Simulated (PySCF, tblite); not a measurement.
**C4H10FGeN: geometry, infrared bands and NMR shifts**

Wanted: the infrared bands and NMR shifts of C4H10FGeN (`[CH3][Ge@@H]([F])[NH]C1CC1`), by calculation.

The runs use tblite 0.8.0 and PySCF 2.14.0, with density-fitted response routines of our own; the level of theory stands in each step. All values are computed, except where a source is named. Atoms are numbered from 0 throughout.

## Step 1: Starting geometry

17 atoms, charge 0, multiplicity 1; geometry from: force field or distance geometry start.

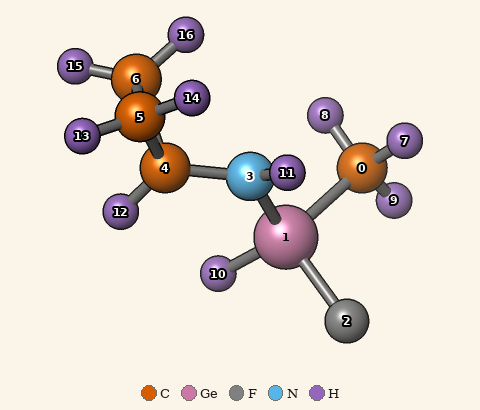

The starting geometry (carbon orange, germanium pink, fluorine grey, nitrogen blue, hydrogen purple), atoms numbered.

## Step 2: Geometry optimisation with GFN2-xTB

Job settings and geometry (Å):

```
{"job": {"kind": "relax", "xc": "GFN2-xTB", "basis": "xTB"}, "charge": 0, "multiplicity": 1}
C      2.648700     0.962700     0.283500
Ge     1.569800    -0.572200    -0.271200
F      2.532500    -2.000400     0.211600
N      0.027900    -0.503500     0.698900
C     -1.201600    -0.542800     0.007800
C     -2.441300    -0.483600     0.873400
C     -1.985700     0.769800     0.144700
H      2.625300     0.957200     1.412800
H      2.063000     1.859600    -0.004300
H      3.655800     0.953300    -0.126400
H      1.391100    -0.649600    -1.793100
H      0.038900    -0.871900     1.665700
H     -1.282300    -0.949400    -1.015600
H     -3.303000    -1.041600     0.479900
H     -2.230100    -0.538400     1.968500
H     -2.642500     1.101800    -0.647100
H     -1.473500     1.561100     0.750600
```

Started as:

```
$ OMP_NUM_THREADS=1 python probes_run.py task.json out
```

One launch serves the whole session: the jobs run in the order shown.

The log of the run:

```text
step      E/eV     max force
  0    -632.55021    2.101
  1    -632.72074    0.936
  2    -632.81097    0.760
  3    -632.85888    0.507
  4    -632.88702    0.412
  5    -632.90604    0.327
  6    -632.92387    0.381
  7    -632.93636    0.257
  8    -632.94783    0.242
  9    -632.95797    0.263
 10    -632.96674    0.260
 11    -632.97371    0.217
 12    -632.98033    0.178
 13    -632.98698    0.172
 14    -632.99256    0.175
 15    -632.99700    0.154
 16    -633.00166    0.157
 17    -633.00733    0.216
 18    -633.01388    0.230
 19    -633.01969    0.178
 20    -633.02383    0.170
 21    -633.02697    0.162
 22    -633.02998    0.130
 23    -633.03147    0.300
 24    -633.03398    0.142
 25    -633.03525    0.089
 26    -633.03667    0.074
 27    -633.03730    0.073
 28    -633.03822    0.076
 29    -633.03872    0.057
 30    -633.03915    0.049
 31    -633.03942    0.034
 32    -633.03962    0.034
 33    -633.03982    0.037
 34    -633.04007    0.038
 35    -633.04032    0.034
 36    -633.04051    0.033
 37    -633.04062    0.028
 38    -633.04070    0.019
 39    -633.04078    0.023
 40    -633.04086    0.025
 41    -633.04093    0.021
 42    -633.04101    0.023
 43    -633.04112    0.032
 44    -633.04126    0.042
 45    -633.04146    0.044
 46    -633.04173    0.052
 47    -633.04209    0.049
 48    -633.04248    0.050
 49    -633.04284    0.052
 50    -633.04312    0.047
 51    -633.04336    0.056
 52    -633.04360    0.045
 53    -633.04385    0.050
 54    -633.04407    0.042
 55    -633.04429    0.035
 56    -633.04452    0.036
 57    -633.04480    0.053
 58    -633.04511    0.062
 59    -633.04538    0.045
 60    -633.04563    0.035
 61    -633.04590    0.046
 62    -633.04622    0.058
 63    -633.04661    0.059
 64    -633.04701    0.051
 65    -633.04736    0.045
 66    -633.04768    0.056
 67    -633.04802    0.064
 68    -633.04844    0.064
 69    -633.04892    0.059
 70    -633.04940    0.077
 71    -633.05003    0.070
 72    -633.05088    0.070
 73    -633.05237    0.071
 74    -633.05341    0.087
 75    -633.05442    0.098
 76    -633.05430    0.088
 77    -633.05518    0.049
 78    -633.05539    0.041
 79    -633.05621    0.054
 80    -633.05659    0.050
 81    -633.05703    0.037
 82    -633.05728    0.038
 83    -633.05750    0.035
 84    -633.05772    0.037
 85    -633.05801    0.039
 86    -633.05827    0.030
 87    -633.05843    0.026
 88    -633.05850    0.019
 89    -633.05855    0.016
 90    -633.05861    0.016
 91    -633.05868    0.014
 92    -633.05873    0.014
 93    -633.05877    0.018
 94    -633.05883    0.020
 95    -633.05890    0.018
 96    -633.05899    0.017
 97    -633.05908    0.016
 98    -633.05914    0.018
 99    -633.05922    0.023
100    -633.05934    0.027
101    -633.05956    0.031
102    -633.05991    0.041
103    -633.06032    0.042
104    -633.06065    0.058
105    -633.06095    0.054
106    -633.06129    0.053
107    -633.06185    0.052
108    -633.06284    0.068
109    -633.06426    0.086
110    -633.06049    0.210
111    -633.06589    0.137
112    -633.06652    0.062
113    -633.06771    0.061
114    -633.06833    0.053
115    -633.06902    0.050
116    -633.06985    0.057
117    -633.07048    0.063
118    -633.07111    0.062
119    -633.07147    0.048
120    -633.07162    0.050
121    -633.07179    0.028
122    -633.07188    0.023
123    -633.07200    0.017
124    -633.07208    0.020
125    -633.07213    0.016
126    -633.07218    0.015
127    -633.07223    0.019
128    -633.07228    0.021
129    -633.07233    0.016
130    -633.07236    0.012
131    -633.07239    0.011
132    -633.07241    0.010
```

Hardware: 1 thread of Arm Neoverse N1, shared host.

Along the way: (not every step is listed)

```csv
step,energy from step 0 (eV),largest force (eV/Å)
0,0.0000,2.1008
1,-0.1705,0.9361
2,-0.2608,0.7604
3,-0.3087,0.5074
4,-0.3368,0.4120
5,-0.3558,0.3267
6,-0.3737,0.3812
7,-0.3862,0.2575
8,-0.3976,0.2416
19,-0.4695,0.1780
30,-0.4889,0.0487
41,-0.4907,0.0210
52,-0.4934,0.0447
63,-0.4964,0.0592
74,-0.5032,0.0869
85,-0.5078,0.0386
96,-0.5088,0.0168
107,-0.5116,0.0518
118,-0.5209,0.0615
127,-0.5220,0.0188
128,-0.5221,0.0205
129,-0.5221,0.0164
130,-0.5222,0.0118
131,-0.5222,0.0114
132,-0.5222,0.0100
```

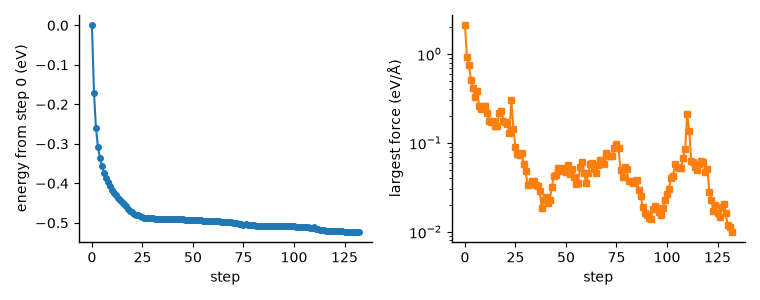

Energy and largest force along the relaxation.

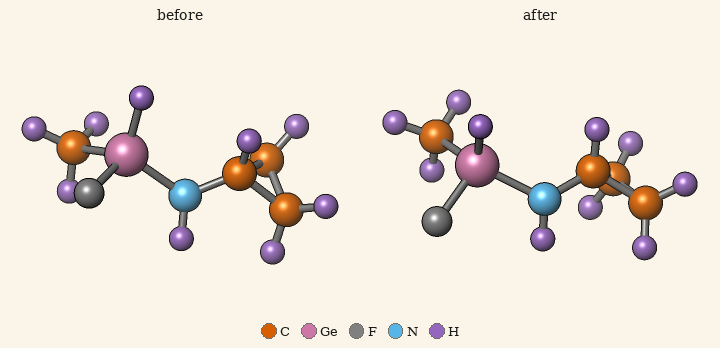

The geometry before (left) and after (right).

Close pairs (by a distance rule), those that changed most:

```csv
bond,before (Å),after (Å),change (Å)
C0–H7,1.130,1.087,-0.042
C6–H16,1.121,1.080,-0.040
C5–H14,1.117,1.079,-0.037
Ge1–F2,1.789,1.756,-0.033
C4–C6,1.535,1.503,-0.032
C0–Ge1,1.956,1.986,+0.030
Ge1–H10,1.534,1.510,-0.025
C0–H8,1.109,1.085,-0.024
```

The end geometry stands in the next job.

## Step 3: Infrared spectrum with GFN2-xTB

Job settings and geometry (Å):

```
{"job": {"kind": "ir", "xc": "GFN2-xTB", "basis": "xTB"}, "charge": 0, "multiplicity": 1}
C      2.485003     1.086010    -0.021187
Ge     1.655302    -0.716179    -0.109457
F      2.575275    -1.692665     1.023028
N     -0.026120    -0.989293     0.521165
C     -1.184693    -0.367993    -0.044010
C     -2.516748    -0.530876     0.613506
C     -1.843725     0.815594     0.606044
H      2.441287     1.455768     1.000446
H      1.961684     1.782757    -0.668329
H      3.524797     1.037425    -0.327761
H      1.793854    -1.463395    -1.414037
H     -0.094741    -1.045555     1.529426
H     -1.149441    -0.386456    -1.127022
H     -3.387321    -0.672030    -0.007952
H     -2.556672    -1.070444     1.547468
H     -2.254778     1.593774    -0.018473
H     -1.429961     1.175589     1.536697
```

The log of the run:

```text
mode    cm-1     km/mol
  1      32.5      1.41
  2      42.2      0.72
  3      77.7      0.17
  4      96.0      2.72
  5     155.7      6.93
  6     172.0     12.08
  7     220.9     14.96
  8     309.2     13.53
  9     390.8      8.19
 10     469.2    141.73
 11     494.8     77.25
 12     550.8     76.39
 13     588.3     53.12
 14     619.8    131.25
 15     680.8     54.73
 16     765.8     89.59
 17     792.8    115.55
 18     797.8      1.49
 19     844.4      0.13
 20     888.4     30.38
 21     961.4     19.96
 22    1010.4      1.76
 23    1057.0      2.06
 24    1072.7      9.93
 25    1091.7      0.68
 26    1151.1      4.35
 27    1155.5     85.27
 28    1235.4      2.61
 29    1262.0      1.02
 30    1304.7      5.96
 31    1396.0     95.76
 32    1433.8      0.05
 33    1441.3      1.11
 34    1445.5      1.89
 35    1483.4     33.49
 36    1905.6    388.07
 37    3012.5     11.09
 38    3026.9     33.20
 39    3034.1     13.49
 40    3039.0     11.18
 41    3080.4     22.90
 42    3089.8      8.15
 43    3091.0     24.25
 44    3110.3     61.11
 45    3391.8      2.62
```

Hardware: 1 thread of Arm Neoverse N1, shared host.

Which atoms move in the most intense modes:

```csv
cm⁻¹,km/mol,atoms
469,141.7,"F2 74 %, Ge1 18 %"
495,77.2,"H11 40 %, N3 34 %"
620,131.2,H10 55 %
766,89.6,"H8 42 %, H9 28 %, C0 17 %"
793,115.5,"H7 36 %, H9 19 %, H10 16 %, C0 15 %"
1156,85.3,"N3 29 %, H12 22 %, C4 12 %, C5 11 %"
1396,95.8,"C4 32 %, H12 16 %, H11 11 %"
1906,388.1,H10 98 %
```

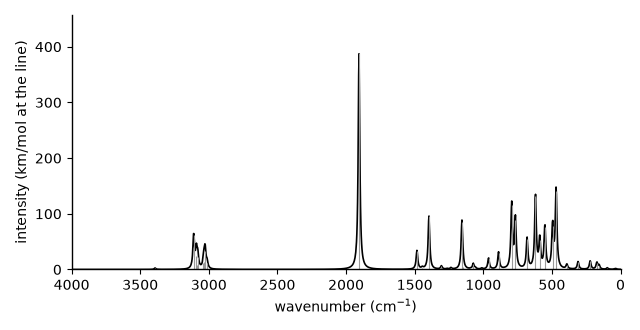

The infrared spectrum from these modes, unscaled. Lines are broadened to a width of 14 cm⁻¹ (Lorentzian).

## Step 4: Shielding tensors: PBE0/pcSseg-1

Settings changed since step 3:

```diff
@@ -1,2 +1,2 @@
-{"job": {"kind": "ir", "xc": "GFN2-xTB", "basis": "xTB"}, "charge": 0, "multiplicity": 1}
+{"job": {"kind": "nmr", "xc": "PBE0", "basis": "pcSseg-1"}, "charge": 0, "multiplicity": 1}
 C      2.485003     1.086010    -0.021187
```

With the program's defaults for keys left out, this is: GIAO PBE0/pcSseg-1 NMR shielding, non-relativistic, gas phase.

The log of the run:

```text
coarse grid: 63280 points
cycle   1  E = -2389.0433626402  dE =  5.835e-02  |g| = 1.128e+00  |ddm| = 3.722e+00
cycle   2  E = -2388.8897933618  dE =  1.536e-01  |g| = 1.496e+00  |ddm| = 1.516e+00
cycle   3  E = -2389.1849703283  dE = -2.952e-01  |g| = 2.012e-01  |ddm| = 9.996e-01
cycle   4  E = -2389.1904799752  dE = -5.510e-03  |g| = 6.967e-02  |ddm| = 1.479e-01
cycle   5  E = -2389.1912046407  dE = -7.247e-04  |g| = 9.189e-03  |ddm| = 4.915e-02
cycle   6  E = -2389.1912213277  dE = -1.669e-05  |g| = 3.785e-03  |ddm| = 1.153e-02
cycle   7  E = -2389.1912241177  dE = -2.790e-06  |g| = 1.038e-03  |ddm| = 3.975e-03
final grid: 134192 points
cycle   8  E = -2389.1912082818  dE =  1.704e-07  |g| = 1.494e-03  |ddm| = 2.931e-03
cycle   9  E = -2389.1912075719  dE =  7.099e-07  |g| = 2.330e-03  |ddm| = 3.350e-03
cycle  10  E = -2389.1912087861  dE = -1.214e-06  |g| = 1.246e-04  |ddm| = 2.023e-03
cycle  11  E = -2389.1912087895  dE = -3.404e-09  |g| = 2.587e-05  |ddm| = 1.326e-04
cycle  12  E = -2389.1912087896  dE = -1.010e-10  |g| = 4.008e-06  |ddm| = 1.865e-05
converged SCF energy = -2389.1912087896

GIAO shielding tensors (ppm)
atom      isotropic    diamagn.    paramagn.     s11        s22        s33       span
  0 C      181.429     254.366     -72.937    172.974    175.302    196.010     23.036
  1 Ge    1252.230    2755.422   -1503.192   1145.323   1272.479   1338.888    193.564
  2 F      384.383     475.181     -90.798    342.499    392.465    418.185     75.687
  3 N      212.649     326.565    -113.916    156.328    222.586    259.032    102.704
  4 C      157.719     241.617     -83.897    116.417    146.874    209.866     93.450
  5 C      178.138     257.177     -79.040    146.275    174.112    214.026     67.751
  6 C      175.765     252.841     -77.076    139.231    172.858    215.206     75.974
  7 H       31.067      31.291      -0.224     26.779     28.447     37.974     11.195
  8 H       31.145      32.649      -1.504     26.379     29.147     37.909     11.529
  9 H       30.897      27.713       3.184     26.020     27.809     38.862     12.842
 10 H       25.872      28.707      -2.834     19.438     20.446     37.733     18.295
 11 H       32.027      35.205      -3.177     22.482     33.458     40.142     17.660
 12 H       29.654      31.422      -1.767     22.649     29.179     37.135     14.486
 13 H       31.024      30.721       0.303     25.018     26.640     41.414     16.396
 14 H       31.429      31.867      -0.438     25.956     29.313     39.018     13.062
 15 H       31.249      31.493      -0.244     25.854     26.676     41.217     15.363
 16 H       31.788      32.643      -0.854     27.544     29.181     38.640     11.095
```

Wall time 59 s (1 thread of Arm Neoverse N1, shared host); peak memory 0.79 GiB.

The references, computed at this level on geometries of the same kind, shield at (ppm): ¹H TMS 31.72, ¹³C TMS 186.9, ¹⁹F CFCl3 170.9, ¹⁵N NH3 267.7, ⁷³Ge GeMe4 1331. Their shielding less the atom's gives the shift. The references are single molecules in the gas phase, so shifts against H2O, NH3, PH3, H3PO4 or CFCl3 are not on the usual liquid scales and can be off by tens of ppm. Atoms listed in one row are averaged.

```csv
atoms,environment,σ (ppm),δ (ppm)
C4,three-membered-ring carbon,157.7,29.2
C6,three-membered-ring carbon,175.8,11.2
C5,three-membered-ring carbon,178.1,8.8
C0,methyl carbon bonded to Ge,181.4,5.5
H10,"hydrogen on a germanium bonded to C, F, N",25.87,5.84
H12,hydrogen on a three-membered-ring carbon,29.65,2.06
H13,hydrogen on a three-membered-ring carbon,31.02,0.69
"H7, H8, H9",hydrogen on a methyl carbon bonded to Ge,31.04,0.68
H15,hydrogen on a three-membered-ring carbon,31.25,0.47
H14,hydrogen on a three-membered-ring carbon,31.43,0.29
H16,hydrogen on a three-membered-ring carbon,31.79,-0.07
H11,"hydrogen on a nitrogen bonded to C, Ge",32.03,-0.31
Ge1,"germanium bonded to C, F, N, H",1252,79
F2,fluorine bonded to Ge,384.4,-213.4
N3,"nitrogen bonded to C, Ge, H",212.6,55.1
```

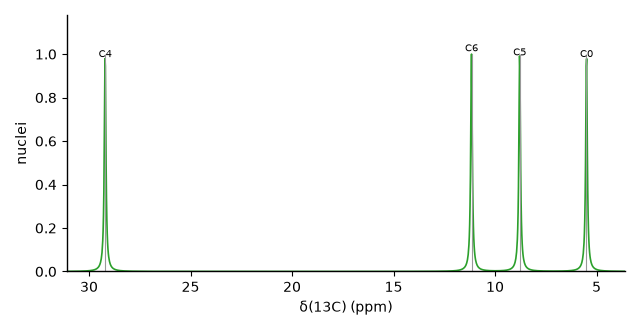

¹³C lines at the computed shifts, without couplings. Lines are broadened to a width of 0.09 ppm (Lorentzian).

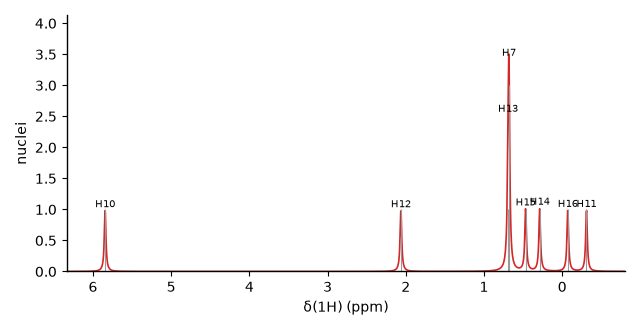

¹H lines at the computed shifts, without couplings. Lines are broadened to a width of 0.02 ppm (Lorentzian).

The run also stored atomic charges by several schemes (e):

```csv
atoms,Mulliken,IAO,Hirshfeld,ESP fit
C0,-0.58,-0.71,-0.20,-0.78
Ge1,1.03,1.18,0.51,0.97
F2,-0.51,-0.55,-0.27,-0.40
N3,-0.68,-0.63,-0.25,-0.95
C4,-0.06,-0.02,0.00,0.26
C5,-0.20,-0.30,-0.09,-0.36
C6,-0.21,-0.33,-0.11,-0.31
```

ESP fit charges:

C0 -0.78; Ge1 0.97; F2 -0.40; N3 -0.95; C4 0.26; C5 -0.36; C6 -0.31; H7 0.22; H8 0.18; H9 0.20; H10 -0.12; H11 0.45; H12 0.10; H13 0.14; H14 0.15; H15 0.12; H16 0.13

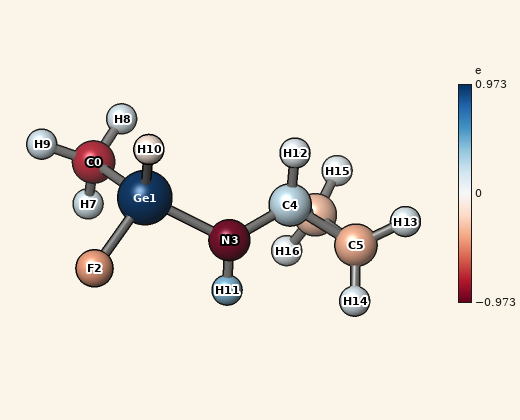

ESP fit charges, as colours on the atoms.

Mayer bond orders: C0–Ge1 0.95, Ge1–F2 0.79, Ge1–N3 0.91, N3–C4 0.98, C4–C5 0.97, C5–C6 0.96, C6–C4 0.94.

Ring of atoms C4, C5, C6: NICS(0) -40.8, NICS(1) -8.2, NICS(1)zz -20.2 ppm (means of both faces).

The two faces differ (NICS(1)zz -23.3 and -17.2 ppm).

In rings of three or four atoms NICS is ruled by the nearby σ bonds, so it says little on aromaticity.

## Step 5: What came out

| quantity | value |
| --- | --- |
| strongest single infrared mode (GFN2-xTB) | 1906 cm⁻¹, 388 km/mol |
| zero-point energy (GFN2-xTB) | 81.9 kcal/mol |
| ¹³C shifts against TMS (PBE0/pcSseg-1) | 29.2, 11.2, 8.8, 5.5 ppm |
| ¹H shifts against TMS (PBE0/pcSseg-1, means over atoms taken as alike) | 5.84, 2.06, 0.69, 0.68, 0.47, 0.29, -0.07, -0.31 ppm |
| ⁷³Ge shifts against GeMe4 (PBE0/pcSseg-1) | 79 ppm |
| ¹⁹F shifts against CFCl3 (PBE0/pcSseg-1) | -213.4 ppm |
| ¹⁵N shifts against NH3 (PBE0/pcSseg-1) | 55.1 ppm |

In words: The optimisation took 132 steps and gained 0.522 eV; among the close pairs (by a distance rule), C0–H7 changed most, from 1.130 to 1.087 Å. No mode is imaginary among the 45: a minimum at this level. The strongest single mode, at 1906 cm⁻¹, moves mainly H10. GFN2-xTB is a fitted tight-binding method: band positions and strengths are rough. Its intensities can rank the bands wrongly. At PBE0/pcSseg-1: Shielding is most anisotropic at Ge1 (span 194 ppm, paramagnetic term -1503 ppm). Spin-orbit coupling is left out, which matters for shieldings and couplings at and beside the heavy atoms.
